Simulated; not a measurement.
# Simulated STM of Au(100)-c(2x2)-Cl, top site, part 3 of 3

What would an STM show on Au(100)-c(2x2)-Cl, top site at several biases?

Plane-wave DFT, PBE, built-in PAW (the session's first sound run).

So far, work function, upper face (eV): step 2 (relaxation) 7.07; step 3 (images and spectra) 7.02.

**4. A changed input**

Level of this step: plane-wave DFT, PBE, built-in PAW; Tersoff-Hamann images.

A run with a changed input: it repeats the earlier run that gave the images with kpoints.mp_grid.grid from [14, 14, 1] to [4, 4, 1]; its output block differs too.

The input, input.yaml:

```yaml
crystal:
  lattice:
    - [4.08, 0.0, 0.0]
    - [0.0, 4.08, 0.0]
    - [0.0, 0.0, 25.5471332885]
  atoms:
    - { symbol: Au, position: [0.0, 0.5, 0.3327183486] }
    - { symbol: Au, position: [0.5, 0.0, 0.3327183486] }
    - { symbol: Au, position: [0.0, 0.0, 0.4125707523] }
    - { symbol: Au, position: [0.5, 0.5, 0.4125707523] }
    - { symbol: Au, position: [0.0, 0.5, 0.4968169261] }
    - { symbol: Au, position: [0.5, 0.0, 0.4968169261] }
    - { symbol: Au, position: [0.0, 0.0, 0.5800475272] }
    - { symbol: Au, position: [0.5, 0.5, 0.5793869896] }
    - { symbol: Cl, position: [0.0, 0.0, 0.6709623706] }
kpoints:
  mp_grid: { grid: [4, 4, 1] }
hamiltonian:
  xc: pbe
scf:
  occupations: { method: fermi_dirac, width: 0.05 }
  convergence: { dr2_threshold: 1.0e-09 }
  n_extra_bands: 20
efield:
  axis: 3
  dipole_correction: true
  ramp_position: 0.97
  ramp_width: 0.06
output:
  band_densities: [{ e_range: [-1.0, 0] }, { e_range: [0, 1.0] }]
  write_potential: true
  write_density: true
  volumetric_format: npy
```

On the command line:

```sh
dft run input.yaml --threads 4 --pin off --max-ram 6144MiB --backend cpu --events-out ev --progress --plain --runs-dir out
```

Numbers of over 12 decimals in the logs are rounded to 6 here.

The program printed:

```text
[...]
Crystal: 9 atoms, lattice volume = 425.268 Å³
Basis set: ecut = 420 eV, 8341 PW (Γ)
Bands: 100, of which v1, the nominal top of the filled ones, is band 80 counted from 1 (79 counted from 0)
Symmetry: 8 space group operations
[...]
k-points: 6 of 16
[...]
SCF iter   1: F=—  HF=-106273.023596 eV  |F-HF|=—  |Δ(HF+E_count)|=         —  Δρ=3.72e-3  dr2=4.71e-1  ethr=1.77e-3  p=-0.188 e·Å  D=-8.02e-2 V/Å  ΔV_dip=2.05 eV  dr2_dipole=2.93e-3  V_vac-E_F(+/−)=6.81/4.76 eV  ⟨swp⟩=8.2  Hψ=2678  notcnv=0  defer=37
[...]
SCF iter  11: F=-106272.999782 eV  HF=-106272.999782 eV  |F-HF|=8.44e-10  |Δ(HF+E_count)|=   2.53e-9  Δρ=2.87e-7  dr2=9.70e-10  ethr=1.00e-12  p=-0.188 e·Å  D=-7.99e-2 V/Å  ΔV_dip=2.04 eV  dr2_dipole=1.77e-10  V_vac-E_F(+/−)=7.16/5.12 eV  ⟨swp⟩=16.8  Hψ=2596  notcnv=0
SCF 1 converged in 11 iterations: F = -106272.999782 eV  dr2 = 9.70e-10
[...]
SCF converged after 11 iterations
Free energy (F): -106272.999782 eV
[...]
Internal energy: -106272.970936 eV  (E = F + TS)
E sigma→0 (E₀):  -106272.985359 eV
Entropy (-TS):   -0.028846 eV (-3.205 meV/atom)
Fermi energy:    2.821425 eV
Dipole field:    D = -0.079851 V/Å  (p = -0.187664 e·Å, saw-weighted, corrected)
Work function:   Φ+ = 7.1611 eV   Φ− = 5.1212 eV
[...]
--- Band table (eV; the first three rows and the last of 6) ---
  k-point 0: bands = [... 76 lower, 1.8081, 2.0404, 2.0404, 3.3599, 5.3369, 5.3369, 5.6246, 7.5497, ... 16 higher]
  k-point 1: bands = [... 76 lower, 1.4839, 2.1401, 2.3758, 2.4479, 3.9156, 4.3780, 5.6832, 6.5807, ... 16 higher]
  k-point 2: bands = [... 76 lower, 1.1822, 1.9539, 2.1103, 2.1779, 3.1393, 3.8120, 5.3080, 6.1211, ... 16 higher]
  k-point 5: bands = [... 76 lower, 2.7951, 2.7951, 2.7952, 2.9487, 3.0565, 3.0578, 3.5881, 3.5881, ... 16 higher]
--- Band densities, each state counted as filled ---
  window                                       electrons  max residual (eV)  cut levels
  e_range: [-1, 0]                              5.375000             3.5e-6           0
  e_range: [0, 1]                               2.750000             9.1e-5           0
```

Elapsed: 8.3 s, on 4 threads of Arm Neoverse V2, shared host; peak memory 1.1 GiB; 32 s of CPU time.

| quantity | this run | earlier run | difference |
| --- | --- | --- | --- |
| work function, upper face (eV) | 7.161 | 7.024 | 0.14 |
| work function, lower face (eV) | 5.121 | 5.033 | 0.088 |
| dipole along the normal (e·Å) | -0.1877 | -0.1832 | -0.0044 |
| decay constant at -1 V (Å⁻¹) | 1.567 | 1.568 | -9.5e-4 |
| corrugation at -1 V, setpoint from 3 Å (Å) | 0.7746 | 0.8850 | -0.11 |
| decay constant at +1 V (Å⁻¹) | 1.426 | 1.414 | 0.012 |
| corrugation at +1 V, setpoint from 3 Å (Å) | 1.116 | 1.210 | -0.094 |

What moves beyond 0.01 in its unit (for the dipole 0.5 % and 5e-5 e·Å, for corrugations under 0.1 Å a tenth of their size): work function, upper face (+0.137 eV), corrugation at -1 V, setpoint from 3 Å (-0.11 Å), corrugation at +1 V, setpoint from 3 Å (-0.0941 Å), work function, lower face (+0.0885 eV) and dipole along the normal (-0.00445 e·Å), among others.

The change shows in the results, which are not taken further.

**5. The same run with other settings: efield.ramp_width = 0.15**

Another changed input: it repeats the earlier run that gave the images with efield.ramp_width from 0.06 to 0.15; its output block differs too.

Edit input.yaml of step 4 so:

```diff
@@ -16,3 +16,3 @@
 kpoints:
-  mp_grid: { grid: [4, 4, 1] }
+  mp_grid: { grid: [14, 14, 1] }
 hamiltonian:
@@ -27,3 +27,3 @@
   ramp_position: 0.97
-  ramp_width: 0.06
+  ramp_width: 0.15
 output:
```

The program printed:

```text
[...]
Crystal: 9 atoms, lattice volume = 425.268 Å³
Basis set: ecut = 420 eV, 8341 PW (Γ)
Bands: 100, of which v1, the nominal top of the filled ones, is band 80 counted from 1 (79 counted from 0)
Symmetry: 8 space group operations
[...]
k-points: 36 of 196
[...]
SCF iter   1: F=—  HF=-106272.995116 eV  |F-HF|=—  |Δ(HF+E_count)|=         —  Δρ=2.87e-3  dr2=3.35e-1  ethr=1.77e-3  p=-0.185 e·Å  D=-7.89e-2 V/Å  ΔV_dip=2.02 eV  dr2_dipole=7.38e-6  V_vac-E_F(+/−)=6.74/4.73 eV  ⟨swp⟩=8.2  Hψ=16470  notcnv=0  defer=263
[...]
SCF iter  10: F=-106272.976181 eV  HF=-106272.976181 eV  |F-HF|=1.05e-9  |Δ(HF+E_count)|=   2.74e-9  Δρ=1.87e-7  dr2=1.04e-10  ethr=1.00e-12  p=-0.183 e·Å  D=-7.80e-2 V/Å  ΔV_dip=1.99 eV  dr2_dipole=1.28e-12  V_vac-E_F(+/−)=7.02/5.03 eV  ⟨swp⟩=3.9  Hψ=8012  notcnv=0
SCF 1 converged in 10 iterations: F = -106272.976181 eV  dr2 = 1.04e-10
[...]
SCF converged after 10 iterations
Free energy (F): -106272.976181 eV
[...]
Internal energy: -106272.958408 eV  (E = F + TS)
E sigma→0 (E₀):  -106272.967294 eV
Entropy (-TS):   -0.017773 eV (-1.975 meV/atom)
Fermi energy:    2.824288 eV
Dipole field:    D = -0.077962 V/Å  (p = -0.183224 e·Å, saw-weighted, corrected)
Work function:   Φ+ = 7.0243 eV   Φ− = 5.0325 eV
[...]
--- Band table (eV; the first three rows and the last of 36) ---
  k-point 0: bands = [... 76 lower, 1.7901, 1.9305, 1.9305, 3.2854, 5.2795, 5.2795, 5.5555, 7.4994, ... 16 higher]
  k-point 1: bands = [... 76 lower, 1.6886, 1.8957, 1.9639, 3.4082, 4.7702, 5.4717, 5.6065, 6.6719, ... 16 higher]
  k-point 2: bands = [... 76 lower, 1.7153, 1.9131, 1.9969, 3.6828, 3.8035, 5.4176, 5.9007, 5.9767, ... 16 higher]
  k-point 35: bands = [... 76 lower, 2.7345, 2.7345, 2.7511, 2.9074, 3.0100, 3.0113, 3.5300, 3.5300, ... 16 higher]
--- Band densities, each state counted as filled ---
  window                                       electrons  max residual (eV)  cut levels
  e_range: [-1, 0]                              4.357143             2.6e-6           0
  e_range: [0, 1]                               2.714286             3.8e-4           0
```

Elapsed: 62 s, on 4 threads; peak memory 2.1 GiB; 4 min of CPU time.

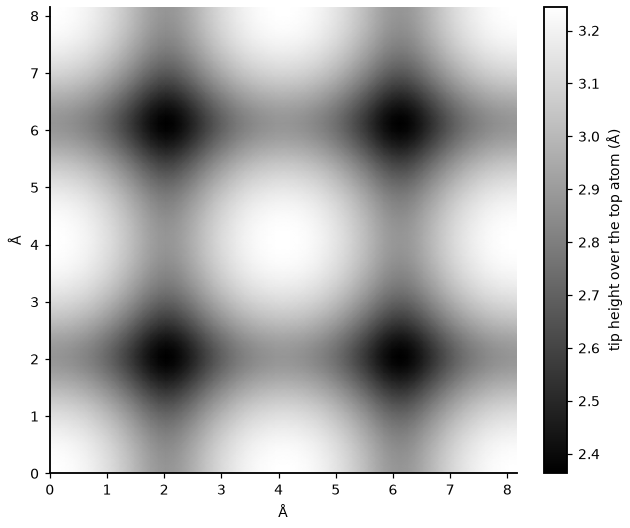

Tip height over the top atom over a1 and a2. Constant current at the density 1.768e-05 e/Å^3, sample bias -1 V. The cell is repeated, with its origin at the lower left corner.

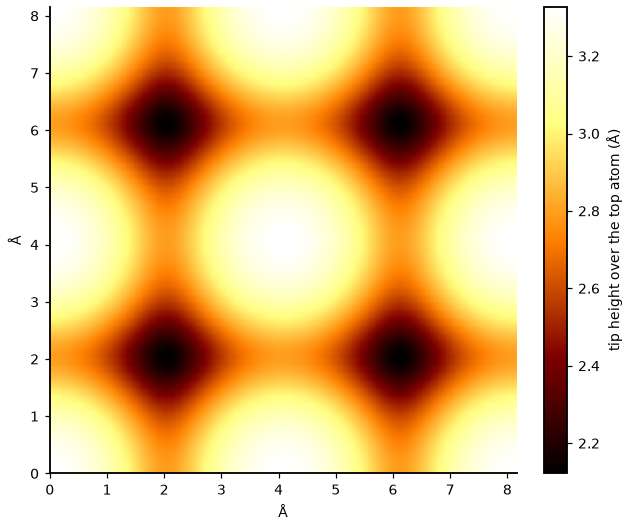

Tip height over the top atom over a1 and a2. Constant current at the density 1.186e-05 e/Å^3, sample bias +1 V. The cell is repeated, with its origin at the lower left corner.

| quantity | this run | earlier run | difference |
| --- | --- | --- | --- |
| work function, upper face (eV) | 7.024 | 7.024 | 2.5e-5 |
| work function, lower face (eV) | 5.033 | 5.033 | -1.4e-4 |
| dipole along the normal (e·Å) | -0.1832 | -0.1832 | -7.5e-6 |
| decay constant at -1 V (Å⁻¹) | 1.568 | 1.568 | 2.1e-5 |
| corrugation at -1 V, setpoint from 3 Å (Å) | 0.8850 | 0.8850 | -9.0e-7 |
| decay constant at +1 V (Å⁻¹) | 1.414 | 1.414 | -9.6e-6 |
| corrugation at +1 V, setpoint from 3 Å (Å) | 1.210 | 1.210 | -1.6e-4 |

Nothing in the table moves by 0.01 in its unit (for the dipole 0.5 % and 5e-5 e·Å).

**6. What came out**

* work function: 7.02 eV
* filled states, sample bias -0.3 V, setpoint the mean density at 3 Å: corrugation 1.3 Å, highest over Cl
* filled states, sample bias -0.3 V, setpoint the mean density at 4.5 Å: corrugation 0.73 Å, highest over Cl
* filled states, sample bias -1 V, setpoint the mean density at 3 Å: corrugation 0.89 Å, highest over Cl
* filled states, sample bias -1 V, setpoint the mean density at 4.5 Å: corrugation 0.45 Å, highest over Cl
* filled states, sample bias -2 V, setpoint the mean density at 3 Å: corrugation 0.70 Å, highest over Cl
* filled states, sample bias -2 V, setpoint the mean density at 4.5 Å: corrugation 0.33 Å, highest over Cl
* empty states, sample bias +0.3 V, setpoint the mean density at 3 Å: corrugation 1.5 Å, highest over Cl
* empty states, sample bias +0.3 V, setpoint the mean density at 4.5 Å: corrugation 0.79 Å, highest over Cl
* empty states, sample bias +1 V, setpoint the mean density at 3 Å: corrugation 1.2 Å, highest over Cl
* empty states, sample bias +1 V, setpoint the mean density at 4.5 Å: corrugation 0.49 Å, highest over Cl
* empty states, sample bias +2 V, setpoint the mean density at 3 Å: corrugation 1.2 Å, highest over Cl
* empty states, sample bias +2 V, setpoint the mean density at 4.5 Å: corrugation 0.49 Å, highest over Cl

The bright spots lie over Cl in the filled states and over Cl in the empty states, with corrugations from 0.33 to 1.5 Å. Between 3 and 5 Å the density falls as exp(−2κz) with κ from 1.36 to 1.59 Å⁻¹, so the current drops by a factor of 15 to 24 per ångström. The Tersoff-Hamann model takes an s-wave tip and leaves out forces between tip and sample. The in-plane cell was held at the value typed in, not relaxed. Spin-orbit coupling is left out, which matters for the bands of elements this heavy.

[Logs are printed without paths, hosts, clocks, repeated set-up lines and the standing remarks that a program may print on its own settings, such as how far it seeks lower states.]

[Hosts, paths, dates, database ids (printed as entryN), source tags and the programs' standing remarks are cut or masked in the printed files.]
